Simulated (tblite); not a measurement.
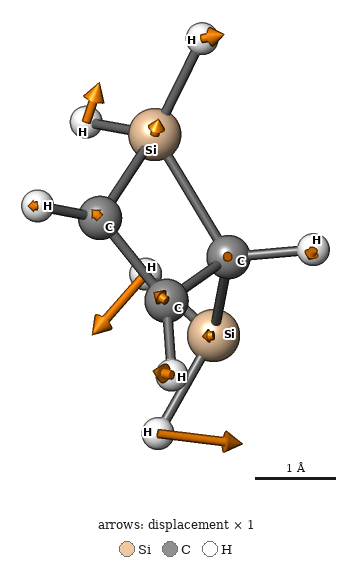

This is a relaxation of C3H7Si2 (multiplicity 2). The starting structure is drawn; orange arrows show the displacements, at their true length. The two geometries are superimposed by the best rigid fit.

The picture is a ball-and-stick view, seen from a free direction.

All numbers below come from GFN2-xTB geometry optimisation, gas phase (tblite). 

> Atoms of which element are displaced furthest, and by how much?

Hydrogen: up to 1.13 Å, against 0.25 Å for silicon.

> What did the optimiser do to the structure, and how much energy did it gain?

The energy falls by 12.7 kcal/mol in 90 geometry steps. The atom that moves furthest after the best rigid fit is an H atom (1.13 Å). Largest moves by element: H 1.13 Å, Si 0.25 Å, C 0.23 Å. Some distances before and after: C–Si 1.810 → 1.941 Å, C–Si 1.838 → 1.881 Å, C–H 1.120 → 1.092 Å, C–C 1.481 → 1.501 Å. Bond angles that change, for instance: C–C–C 97.8° → 105.9°, C–C–H 131.6° → 124.8°, C–C–Si 93.6° → 86.9°. Among other motions, torsion angles change about C–Si by about 55°.

The GFN2-xTB geometry optimisation behind this (12 atoms in its input) took 0.47 s of wall time on one thread of Intel Xeon Platinum 8488C, with a peak memory of 0.18 GiB. The host was shared with other jobs.
